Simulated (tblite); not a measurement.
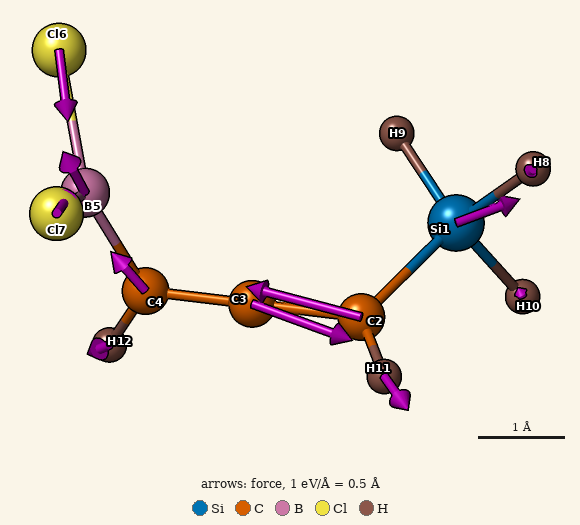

Starting geometry of C$_{3}$H$_{5}$BCl$_{2}$Si with the computed forces as purple arrows. A ball-and-stick model, seen at a tilt.

All numbers below come from tblite 0.8.0, GFN2-xTB geometry optimisation, gas phase. 

### Is this structure relaxed? If not, where do the atoms go?

It isn't relaxed: the largest force vector, on C2, is 2.97 eV/Å. The final displacements have little in common with the starting forces (cosine between the two patterns 0.27). The atom that moves furthest after the best rigid fit is Cl6 (1.96 Å). Largest moves by element: Cl 1.96 Å, H 0.52 Å, C 0.27 Å, Si 0.26 Å, B 0.15 Å. Among the contacts that change: B5–Cl7 1.857 → 1.731 Å, B5–Cl6 1.835 → 1.728 Å, Si1–C2 1.836 → 1.896 Å, C2–H11 1.040 → 1.080 Å. Bond angles that change, for instance: Si1–C2–H11 127.6° → 116.3°, Si1–C2–C3 114.0° → 123.0°, C3–C4–B5 115.2° → 123.4°. Among other motions, groups turn about C4–B5 by about 75°. The energy falls by 0.775 eV in 84 geometry steps. Cost: 0.66 s on 1 thread of Arm Neoverse V1, with other jobs on the host.
